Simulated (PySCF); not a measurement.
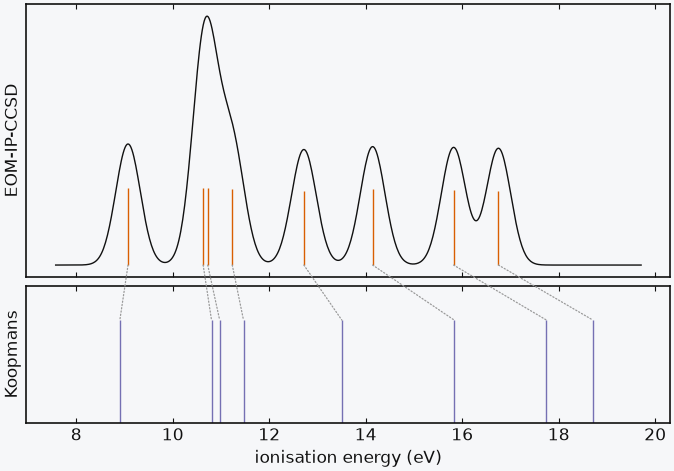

Valence photoelectron lines of C₆H₄, SMILES C#C/C=C\C#C: vertical EOM-IP-CCSD/aug-cc-pVDZ (frozen core, PySCF, at a PBE0-D3(BJ)/def2-SVP geometry (no frequency check); 8 lines, one for each of the 8 highest orbitals, so a line of a deeper orbital can be missing among them) above, Hartree-Fock orbital energies with the sign turned below, non-relativistic; dotted lines join each line to its leading orbital. Stick heights are one-hole weights (summed over degenerate lines), not cross-sections; Gaussian width 0.60 eV.

Q: What is the first vertical ionisation energy, and how far is Koopmans' value off?

A: 9.07 eV from the HOMO; Koopmans gives 8.90 eV, 0.17 eV too low.

Q: Do correlation and relaxation change the order of the lines?

A: Not among these holes, which come in the order of the orbitals, HOMO, HOMO−1, HOMO−2, HOMO−3, HOMO−4, HOMO−5, HOMO−6, HOMO−7. Some lines lie within 0.1 eV of each other, so their order isn't settled.

Caveats: small basis, so the lines can lie some tenths of an eV too low.

Cost: the PySCF run behind this (10 atoms in its input) took 6.9 min of wall time on one thread of Intel Xeon Platinum 8259CL, with a peak memory of 3.1 GiB. The host was shared, so the time is rough.
